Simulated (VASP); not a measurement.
# CuPt under strain, part 2 of 3

Aim: follow the pressure of CuPt through compression, expansion and shear. All runs use LDA. Left out of this account: 1 further run (fields: a reference on another mesh). The start is a computed cell from the Materials Project.

VASP 6.6.1; LDA; plane waves and PAW (Cu, Pt).

Still holding for the runs below: This run has no spin polarisation. Its electron count is odd, so without a moment it is a metal by construction. Spin-orbit coupling is off here; with elements this heavy it splits and shifts levels by tenths of an eV or more.

So far, pressure (GPa): step 2 (bands, cell as listed) -9.09; step 3 (cell volume +4.0 %) -16.4.

## Step 4: Bands, volume times 1.08

The cell is expanded evenly, with fractional positions held.

File INCAR:

```
SYSTEM = CuPt
PREC = Accurate
ENCUT = 400
EDIFF = 1E-06
NELM = 100
ISMEAR = -1
SIGMA = 0.05
LREAL = .FALSE.
ALGO = Normal
GGA = CA
NBANDS = 22
LASPH = .TRUE.
LORBIT = 11
LWAVE = .FALSE.
LCHARG = .FALSE.
KPAR = 2
```

File POSCAR:

```
CuPt
1.0
    1.3976970312      2.4208822715      0.0000000000
   -1.3976970312      2.4208822715      0.0000000000
    0.0000000000     -1.6139215143      4.3547495638
Cu Pt
1 1
Direct
    0.0000000000      0.0000000000      0.0000000000
    0.5000000000      0.5000000000      0.5000000000
```

File KPOINTS:

```
Automatic mesh
0
Gamma
16 16 16
0 0 0
```

File KPOINTS_OPT:

```
Line mode
16
Line-mode
Reciprocal
  0.00000000   0.00000000   0.00000000 GAMMA
  0.00000000   0.50000000   0.00000000 L

  0.00000000   0.50000000   0.00000000 L
 -0.37911770   0.31044115   0.18955885 B1

 -0.31044115   0.31044115   0.50000000 B
  0.00000000   0.00000000   0.50000000 Z

  0.00000000   0.00000000   0.50000000 Z
  0.00000000   0.00000000   0.00000000 GAMMA

  0.00000000   0.00000000   0.00000000 GAMMA
 -0.34477942   0.34477942   0.00000000 X

 -0.34477942   0.31044115   0.34477942 Q
 -0.50000000   0.00000000   0.50000000 F

 -0.50000000   0.00000000   0.50000000 F
 -0.46566173   0.00000000   0.65522058 P1

 -0.46566173   0.00000000   0.65522058 P1
  0.00000000   0.00000000   0.50000000 Z

  0.00000000   0.50000000   0.00000000 L
  0.00000000   0.46566173   0.34477942 P
```

Potentials, in the order of the species: Cu and Pt (LDA family, release 64).

Run with:

```
$ mpirun -np 2 vasp_std
```

Output:

```text
[... set-up lines as in an earlier step ...]
 entering main loop
       N       E                     dE             d eps       ncg     rms          rms(c)
DAV:   1     0.997327145013E+02    0.99733E+02   -0.83357E+03 21198   0.108E+03
DAV:   2    -0.855819537493E+01   -0.10829E+03   -0.99163E+02 19692   0.229E+02
DAV:   3    -0.135114436749E+02   -0.49532E+01   -0.47929E+01 21782   0.513E+01
DAV:   4    -0.135949938801E+02   -0.83550E-01   -0.83486E-01 21814   0.566E+00
DAV:   5    -0.135980164120E+02   -0.30225E-02   -0.30224E-02 26494   0.116E+00    0.131E+01
DAV:   6    -0.137966010218E+02   -0.19858E+00   -0.13162E+01 21604   0.102E+02    0.839E+00
DAV:   7    -0.123061118814E+02    0.14905E+01   -0.38350E+00 24890   0.707E+01    0.418E+00
DAV:   8    -0.122856058249E+02    0.20506E-01   -0.15886E-01 23532   0.299E+00    0.209E+00
DAV:   9    -0.122755636464E+02    0.10042E-01   -0.83687E-03 29696   0.255E+00    0.383E-01
DAV:  10    -0.122753801113E+02    0.18354E-03   -0.15096E-03 29624   0.951E-01    0.101E-01
DAV:  11    -0.122752958495E+02    0.84262E-04   -0.19903E-04 28312   0.414E-01    0.602E-03
DAV:  12    -0.122752959017E+02   -0.52175E-07   -0.91996E-06 22584   0.265E-02
   1 F= -.12275296E+02 E0= -.12270546E+02  d E =-.949968E-02
 Start KPOINTS_OPT (optional k-point list driver)
k-point batch [1-144\144]
       N       E                     dE             ncg
DAV:   1     0.378107737478E+05   -0.53571E+05     7240
DAV:   2     0.225848895435E+05   -0.15226E+05     6732
DAV:   3     0.218128814374E+05   -0.77201E+03     7606
DAV:   4     0.217993843490E+05   -0.13497E+02     7634
DAV:   5     0.217988955391E+05   -0.48881E+00     9024
DAV:   6     0.217988839435E+05   -0.11596E-01     8162
DAV:   7     0.217988836982E+05   -0.24531E-03     8138
DAV:   8     0.217988836948E+05   -0.33398E-05     5242
DAV:   9     0.217988836943E+05   -0.46500E-06     5238
```

Run time: 1.8 min. Hardware: 2 MPI ranks of Intel Xeon Platinum 8488C (Sapphire Rapids), shared host; peak memory 0.7 GiB; 3.6 min of CPU time.

Parts of OUTCAR (step 4):

```text
  LATTYP: Found a trigonal (rhomboedric) cell.
 ALAT       =     4.6441992225
 COS(alpha) =     0.8188516435

The static configuration has the point symmetry D_3d.

 Found    417 irreducible k-points:

   ENCUT  =  400.0 eV  29.40 Ry    5.42 a.u.   4.56  4.56  7.57*2*pi/ulx,y,z

   NELECT =      21.0000    total number of electrons

 E-fermi :   7.8458

 k-point     1 :       0.0000    0.0000    0.0000
  band No.  band energies     occupation
    ...
      7       5.5532      2.00000
      8       6.3026      2.00000
      9       6.3026      2.00000
     10       7.5719      1.99168
     11       7.5719      1.99168
     12       8.0812      0.01790
     13      13.2867      0.00000
     14      23.3226      0.00000
     15      25.6497      0.00000
     16      25.6497      0.00000
    ...

 k-point     2 :       0.0625    0.0000    0.0000
  band No.  band energies     occupation
    ...
      7       5.5744      2.00000
      8       6.2638      2.00000
      9       6.3167      2.00000
     10       6.9070      2.00000
     11       7.5360      1.99594
     12       8.8489      0.00000
     13      13.3267      0.00000
     14      23.4615      0.00000
     15      24.7847      0.00000
     16      25.4447      0.00000
    ...

  Total       -4.0243834     -4.0243834     -3.8360068      0.0000000     -0.0000000      0.0000000
  in kB     -218.7912935   -218.7912934   -208.5499344      0.0000000     -0.0000000      0.0000000
  external PRESSURE =    -215.3775071 kB  Pullay stress =       0.0000000 kB

  energy-cutoff  :      400.00
  volume of cell :       29.47
      direct lattice vectors                 reciprocal lattice vectors
     1.397697031  2.420882272  0.000000000     0.357731317  0.206536272  0.076544777
    -1.397697031  2.420882272  0.000000000    -0.357731317  0.206536272  0.076544777
     0.000000000 -1.613921514  4.354749564     0.000000000  0.000000000  0.229634330

 POSITION                                       TOTAL-FORCE (eV/Angst)
 -----------------------------------------------------------------------------------
      0.00000      0.00000      0.00000        -0.000000     -0.000000      0.000000
      0.00000      1.61392      2.17737         0.000000      0.000000      0.000000
 -----------------------------------------------------------------------------------
    total drift:                                0.000000     -0.000000     -0.000000

  FREE ENERGIE OF THE ION-ELECTRON SYSTEM (eV)
  ---------------------------------------------------
  free  energy   TOTEN  =       -12.2752959017 eV

  energy  without entropy=      -12.2657962193  energy(sigma->0) =      -12.27054606

 total charge
# of ion       s       p       d       tot
------------------------------------------
    1        0.380   0.304   9.201   9.886
    2        0.644   0.525   8.032   9.201
--------------------------------------------------
tot          1.024   0.829  17.234  19.087

[... 3 parts as in an earlier step ...]

[... 7 further parts left out ...]
```

This step gave:

| Property | Result |
| --- | --- |
| free energy (TOTEN) | -12.28 eV |
| energy at zero smearing | -12.27 eV |
| Fermi energy | 7.846 eV |
| pressure | -21.54 GPa |

Electronic bands along the path, in eV, zero at the Fermi level; # counts the bands kept:

```csv
point,#7,#8,#9,#10,#11,#12,#13,#14
Γ,-2.29,-1.54,-1.54,-0.27,-0.27,0.24,5.44,15.48
L,-1.89,-1.63,-1.26,0.46,0.96,3.21,6.23,8.24
B1,-1.66,-1.56,-1.07,-0.46,3.75,4.12,5.48,5.54
jump to B,-1.66,-1.56,-1.07,-0.46,3.75,4.12,5.48,5.54
Z,-2.15,-2.15,-1.70,-1.70,-0.87,-0.87,12.17,14.96
Γ,-2.29,-1.54,-1.54,-0.27,-0.27,0.24,5.44,15.48
X,-1.69,-1.48,-1.12,-0.54,3.83,3.90,5.22,7.13
jump to Q,-1.69,-1.48,-1.12,-0.54,3.83,3.90,5.22,7.13
F,-0.97,-0.39,-0.29,-0.14,0.48,2.01,4.73,7.86
P1,-1.28,-0.88,-0.62,0.41,0.88,1.53,4.65,9.20
Z,-2.15,-2.15,-1.70,-1.70,-0.87,-0.87,12.17,14.96
jump to L,-1.89,-1.63,-1.26,0.46,0.96,3.21,6.23,8.24
P,-1.28,-0.88,-0.62,0.41,0.88,1.53,4.65,9.20
```

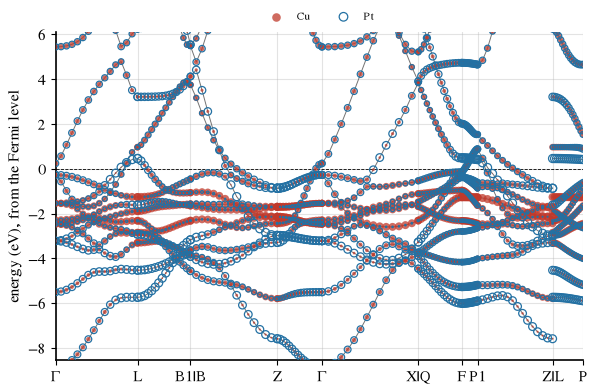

Electronic bands along the path; dots are coloured as in the legend, and their area grows with the weight.

 The pressure is -21.54 GPa.

Between step 2 and this run (cell volume +8.0 %) the value for the pressure moves from -9.09 GPa to -21.5 GPa.

## Step 5: Bands, sheared, principal strains -3.7, -0.3, +4.2 %

The cell is sheared at fixed volume, which lowers its symmetry.

INCAR is that of step 4.

File POSCAR:

```
CuPt
1.0
    1.4622910000      2.3446650000      0.0309260000
   -1.3243050000      2.2649990000     -0.0074480000
    0.0137850000     -1.5154370000      4.2452980000
Cu Pt
1 1
Direct
    0.0000000000      0.0000000000      0.0000000000
    0.5000000000      0.5000000000      0.5000000000
```

KPOINTS is that of step 4.

File KPOINTS_OPT:

```
Line mode
16
Line-mode
Reciprocal
  0.00000000   0.00000000  -0.50000000 X
  0.00000000   0.00000000   0.00000000 GAMMA

  0.00000000   0.00000000   0.00000000 GAMMA
  0.50000000   0.00000000   0.00000000 Y

  0.50000000   0.00000000  -0.50000000 L
  0.00000000   0.00000000   0.00000000 GAMMA

  0.00000000   0.00000000   0.00000000 GAMMA
 -0.50000000  -0.50000000   0.50000000 Z

 -0.50000000  -0.50000000   0.00000000 N
  0.00000000   0.00000000   0.00000000 GAMMA

  0.00000000   0.00000000   0.00000000 GAMMA
  0.00000000  -0.50000000   0.50000000 M

  0.00000000  -0.50000000   0.00000000 R
  0.00000000   0.00000000   0.00000000 GAMMA
```

Run with:

```
$ mpirun -np 2 vasp_std
```

Output:

```text
[... set-up lines as in an earlier step ...]
 entering main loop
       N       E                     dE             d eps       ncg     rms          rms(c)
DAV:   1     0.983058313440E+02    0.98306E+02   -0.83957E+03105838   0.111E+03
DAV:   2    -0.886291736757E+01   -0.10717E+03   -0.98329E+02 97032   0.231E+02
DAV:   3    -0.136931361833E+02   -0.48302E+01   -0.46913E+01107558   0.515E+01
DAV:   4    -0.137720523307E+02   -0.78916E-01   -0.78861E-01108026   0.554E+00
DAV:   5    -0.137747793785E+02   -0.27270E-02   -0.27269E-02130108   0.111E+00    0.152E+01
DAV:   6    -0.138075114610E+02   -0.32732E-01   -0.11934E+01106876   0.100E+02    0.834E+00
DAV:   7    -0.124924164705E+02    0.13151E+01   -0.39021E+00123552   0.754E+01    0.538E+00
DAV:   8    -0.124494347940E+02    0.42982E-01   -0.16724E-01136958   0.570E+00    0.232E+00
DAV:   9    -0.124387783807E+02    0.10656E-01   -0.10215E-02150172   0.286E+00    0.412E-01
DAV:  10    -0.124385199680E+02    0.25841E-03   -0.15454E-03146500   0.996E-01    0.120E-01
DAV:  11    -0.124384431433E+02    0.76825E-04   -0.16820E-04140544   0.391E-01    0.719E-03
DAV:  12    -0.124384433631E+02   -0.21983E-06   -0.74238E-06141332   0.285E-02
   1 F= -.12438443E+02 E0= -.12433950E+02  d E =-.898735E-02
 Start KPOINTS_OPT (optional k-point list driver)
k-point batch [1-112\112]
       N       E                     dE             ncg
DAV:   1     0.721396263433E+05   -0.17573E+05     5800
DAV:   2     0.602706365575E+05   -0.11869E+05     5204
DAV:   3     0.596468077238E+05   -0.62383E+03     6192
DAV:   4     0.596363809706E+05   -0.10427E+02     5968
DAV:   5     0.596360228720E+05   -0.35810E+00     7084
DAV:   6     0.596360122304E+05   -0.10642E-01     6476
DAV:   7     0.596360119736E+05   -0.25685E-03     6496
DAV:   8     0.596360119705E+05   -0.30344E-05     4284
DAV:   9     0.596360119702E+05   -0.33830E-06     4240
```

Elapsed: 6.2 min, on 2 MPI ranks; peak memory 2.5 GiB; 12 min of CPU time.

From OUTCAR (step 5):

```text
   k-points           NKPTS =   2052   k-points in BZ     NKDIM =   2052   number of bands    NBANDS=     22

   ENCUT  =  400.0 eV  29.40 Ry    5.42 a.u.   4.51  4.28  7.35*2*pi/ulx,y,z

   NELECT =      21.0000    total number of electrons

 E-fermi :   9.0488

 k-point     1 :       0.0000    0.0000    0.0000
  band No.  band energies     occupation
    ...
      8       7.1445      2.00000
      9       7.5367      2.00000
     10       8.7018      1.99807
     11       8.8326      1.97385
     12       9.0141      1.33371
     13      14.9468      0.00000
     14      24.2292      0.00000
     15      26.3902      0.00000
     16      28.0892      0.00000
     17      28.7717      0.00000
    ...

  Total       -2.1315154     -0.5716196     -1.6517215     -1.0480163      0.0510539     -0.0854947
  in kB     -125.1534756    -33.5630609    -96.9820271    -61.5350359      2.9976662     -5.0198812
  external PRESSURE =     -85.2328545 kB  Pullay stress =       0.0000000 kB

 POSITION                                       TOTAL-FORCE (eV/Angst)
 -----------------------------------------------------------------------------------
      0.00000      0.00000      0.00000        -0.000000      0.000000      0.000000
      0.07589      1.54711      2.13439         0.000000     -0.000000      0.000000
 -----------------------------------------------------------------------------------
    total drift:                                0.000000     -0.000000     -0.000000

  FREE ENERGIE OF THE ION-ELECTRON SYSTEM (eV)
  ---------------------------------------------------
  free  energy   TOTEN  =       -12.4384433631 eV

  energy  without entropy=      -12.4294560136  energy(sigma->0) =      -12.43394969

[... 1 part as in an earlier step ...]

[... 14 further parts left out ...]
```

The path and its labels are those of the sheared lattice, so a letter need not mean the same point as in the unstrained cell.

Numbers from this step:

```
irreducible k-points    : 2052
symmetry operations     : 2
free energy (TOTEN)     : -12.44 eV
energy at zero smearing : -12.43 eV
Fermi energy            : 9.049 eV
pressure                : -8.523 GPa
```

The electronic bands at the labelled points (eV, zero at the Fermi level; # counts the bands kept):

```
    point     #8     #9    #10    #11    #12    #13
        X  -2.21  -1.96  -1.85  -1.17  -0.76  12.50
        Γ  -1.91  -1.51  -0.35  -0.22  -0.03   5.90
        Y  -1.43  -1.42   0.43   0.53   3.07   6.31
jump to L  -0.84  -0.32  -0.17   0.46   1.19   4.75
        Γ  -1.91  -1.51  -0.35  -0.22  -0.03   5.90
        Z  -2.06  -1.39   0.56   1.32   3.78   6.72
jump to N  -0.50  -0.34  -0.17   0.67   2.32   5.65
        Γ  -1.91  -1.51  -0.35  -0.22  -0.03   5.90
        M  -0.48  -0.47  -0.21   0.61   2.29   5.45
jump to R  -1.97  -1.41   0.47   1.23   3.72   6.47
        Γ  -1.91  -1.51  -0.35  -0.22  -0.03   5.90
```

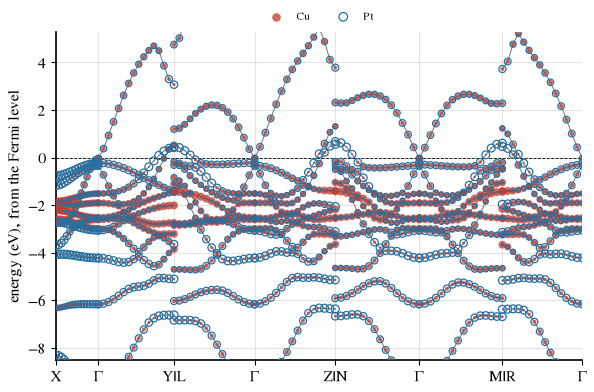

Electronic bands along the path; dots are coloured as in the legend, and their area grows with the weight.

 The pressure is -8.52 GPa, and the symmetry operations fall from 12 to 2.

## Step 6: Bands, volume times 0.96

The cell is compressed evenly, with fractional positions held.

INCAR is that of step 5.

File POSCAR:

```
CuPt
1.0
    1.3438852951      2.3276776106      0.0000000000
   -1.3438852951      2.3276776106      0.0000000000
    0.0000000000     -1.5517850737      4.1870904581
Cu Pt
1 1
Direct
    0.0000000000      0.0000000000      0.0000000000
    0.5000000000      0.5000000000      0.5000000000
```

KPOINTS is that of step 5.

File KPOINTS_OPT:

```
Line mode
16
Line-mode
Reciprocal
  0.00000000   0.00000000   0.00000000 GAMMA
  0.00000000   0.50000000   0.00000000 L

  0.00000000   0.50000000   0.00000000 L
 -0.37911770   0.31044115   0.18955885 B1

 -0.31044115   0.31044115   0.50000000 B
  0.00000000   0.00000000   0.50000000 Z

  0.00000000   0.00000000   0.50000000 Z
  0.00000000   0.00000000   0.00000000 GAMMA

  0.00000000   0.00000000   0.00000000 GAMMA
 -0.34477942   0.34477942   0.00000000 X

 -0.34477942   0.31044115   0.34477942 Q
 -0.50000000   0.00000000   0.50000000 F

 -0.50000000   0.00000000   0.50000000 F
 -0.46566173   0.00000000   0.65522058 P1

 -0.46566173   0.00000000   0.65522058 P1
  0.00000000   0.00000000   0.50000000 Z

  0.00000000   0.50000000   0.00000000 L
  0.00000000   0.46566173   0.34477942 P
```

Run with:

```
$ mpirun -np 2 vasp_std
```

Output:

```text
[... set-up lines as in an earlier step ...]
 entering main loop
       N       E                     dE             d eps       ncg     rms          rms(c)
DAV:   1     0.982362405606E+02    0.98236E+02   -0.84321E+03 21764   0.113E+03
DAV:   2    -0.882950279057E+01   -0.10707E+03   -0.98380E+02 19782   0.233E+02
DAV:   3    -0.137754333092E+02   -0.49459E+01   -0.48139E+01 21830   0.519E+01
DAV:   4    -0.138547649719E+02   -0.79332E-01   -0.79275E-01 21956   0.557E+00
DAV:   5    -0.138574516938E+02   -0.26867E-02   -0.26866E-02 26364   0.109E+00    0.163E+01
DAV:   6    -0.137163421333E+02    0.14111E+00   -0.10329E+01 21622   0.960E+01    0.818E+00
DAV:   7    -0.126052643269E+02    0.11111E+01   -0.38749E+00 24962   0.770E+01    0.621E+00
DAV:   8    -0.125266566822E+02    0.78608E-01   -0.21691E-01 28022   0.951E+00    0.243E+00
DAV:   9    -0.125164662364E+02    0.10190E-01   -0.13678E-02 29358   0.258E+00    0.451E-01
DAV:  10    -0.125161285239E+02    0.33771E-03   -0.21560E-03 28920   0.141E+00    0.176E-01
DAV:  11    -0.125159888268E+02    0.13970E-03   -0.32230E-04 28576   0.559E-01    0.961E-03
DAV:  12    -0.125159889905E+02   -0.16367E-06   -0.13557E-05 29550   0.692E-02    0.484E-03
DAV:  13    -0.125159886253E+02    0.36522E-06   -0.17784E-06 16228   0.439E-02
   1 F= -.12515989E+02 E0= -.12511372E+02  d E =-.923351E-02
 Start KPOINTS_OPT (optional k-point list driver)
k-point batch [1-144\144]
       N       E                     dE             ncg
DAV:   1     0.411581853497E+05   -0.54194E+05     7480
DAV:   2     0.263186536429E+05   -0.14840E+05     6804
DAV:   3     0.255912236827E+05   -0.72743E+03     7514
DAV:   4     0.255788041877E+05   -0.12419E+02     7708
DAV:   5     0.255783791548E+05   -0.42503E+00     9010
DAV:   6     0.255783686149E+05   -0.10540E-01     8220
DAV:   7     0.255783683975E+05   -0.21744E-03     7936
DAV:   8     0.255783683939E+05   -0.35561E-05     5472
DAV:   9     0.255783683934E+05   -0.48442E-06     5046
```

It took 1.9 min on 2 MPI ranks; peak memory 0.66 GiB; 3.8 min of CPU time.

OUTCAR, selected parts (step 6):

```text
   ENCUT  =  400.0 eV  29.40 Ry    5.42 a.u.   4.38  4.38  7.28*2*pi/ulx,y,z

   NELECT =      21.0000    total number of electrons

 E-fermi :   9.7099

 k-point     1 :       0.0000    0.0000    0.0000
  band No.  band energies     occupation
    ...
      8       7.8959      2.00000
      9       7.8959      2.00000
     10       9.4293      1.99271
     11       9.4293      1.99271
     12       9.5849      1.84824
     13      15.9614      0.00000
     14      25.1134      0.00000
     15      28.4501      0.00000
     16      28.5960      0.00000
     17      28.5960      0.00000
    ...

  Total        0.0060331      0.0060331     -0.0080862      0.0000000     -0.0000000      0.0000000
  in kB        0.3689951      0.3689951     -0.4945688      0.0000000     -0.0000000      0.0000000
  external PRESSURE =       0.0811405 kB  Pullay stress =       0.0000000 kB

 POSITION                                       TOTAL-FORCE (eV/Angst)
 -----------------------------------------------------------------------------------
      0.00000      0.00000      0.00000         0.000000     -0.000000      0.000000
      0.00000      1.55179      2.09355        -0.000000      0.000000      0.000000
 -----------------------------------------------------------------------------------
    total drift:                                0.000000     -0.000000     -0.000000

  FREE ENERGIE OF THE ION-ELECTRON SYSTEM (eV)
  ---------------------------------------------------
  free  energy   TOTEN  =       -12.5159886253 eV

  energy  without entropy=      -12.5067551182  energy(sigma->0) =      -12.51137187

[... 3 parts as in an earlier step ...]

[... 13 further parts left out ...]
```

This step gave:

| Item | Value |
| --- | --- |
| SCF cycles | 13 |
| irreducible k-points | 417 |
| symmetry operations | 12 |
| free energy (TOTEN) | -12.52 eV |
| energy at zero smearing | -12.51 eV |
| Fermi energy | 9.710 eV |
| pressure | 0.008114 GPa |

Electronic bands along the path, in eV, zero at the Fermi level; # counts the bands kept:

| point | #7 | #8 | #9 | #10 | #11 | #12 | #13 | #14 |
| --- | --- | --- | --- | --- | --- | --- | --- | --- |
| Γ | -2.73 | -1.81 | -1.81 | -0.28 | -0.28 | -0.12 | 6.25 | 15.40 |
| L | -2.25 | -1.95 | -1.47 | 0.62 | 1.01 | 3.62 | 6.64 | 9.15 |
| B1 | -1.97 | -1.85 | -1.24 | -0.52 | 3.85 | 4.48 | 6.14 | 6.16 |
| jump to B | -1.97 | -1.85 | -1.24 | -0.52 | 3.85 | 4.48 | 6.14 | 6.16 |
| Z | -2.54 | -2.54 | -2.01 | -2.01 | -1.02 | -1.02 | 12.77 | 15.88 |
| Γ | -2.73 | -1.81 | -1.81 | -0.28 | -0.28 | -0.12 | 6.25 | 15.40 |
| X | -2.01 | -1.75 | -1.30 | -0.61 | 3.96 | 4.24 | 5.87 | 7.79 |
| jump to Q | -2.01 | -1.75 | -1.30 | -0.61 | 3.96 | 4.24 | 5.87 | 7.79 |
| F | -1.12 | -0.72 | -0.43 | -0.12 | 0.65 | 1.87 | 5.51 | 8.94 |
| P1 | -1.49 | -1.07 | -0.71 | 0.56 | 0.79 | 1.50 | 5.37 | 10.24 |
| Z | -2.54 | -2.54 | -2.01 | -2.01 | -1.02 | -1.02 | 12.77 | 15.88 |
| jump to L | -2.25 | -1.95 | -1.47 | 0.62 | 1.01 | 3.62 | 6.64 | 9.15 |
| P | -1.49 | -1.07 | -0.71 | 0.56 | 0.79 | 1.50 | 5.37 | 10.24 |

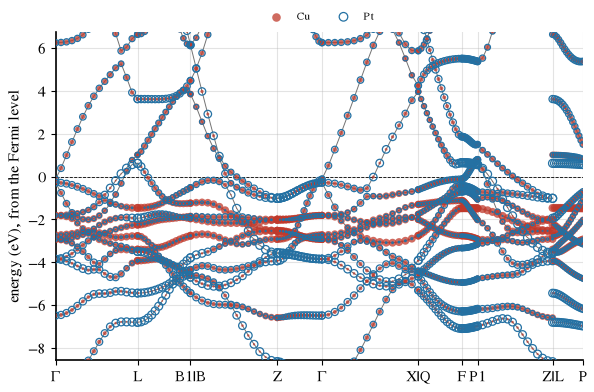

Electronic bands along the path; dots are coloured as in the legend, and their area grows with the weight.

 The pressure is 0.01 GPa.

Between step 2 and this run (cell volume -4.0 %) the value for the pressure moves from -9.09 GPa to 0.00811 GPa.

(Continued in part 3 of 3.)

[Lines on the potential files, build, host, timing and source positions are cut from VASP's logs without a mark.]

[Logs are printed without paths, hosts, clocks, repeated set-up lines and the standing remarks that a program may print on its own settings, such as how far it seeks lower states.]

[Hosts, paths, dates, database ids (printed as entryN), source tags and the programs' standing remarks are cut or masked in the printed files.]

[A measured line is paired with the nearest computed mode of its activity, which favours agreement.]

[In band tables of VASP the shares of atoms and orbitals are scaled to a sum of 1 inside the atoms' spheres.]
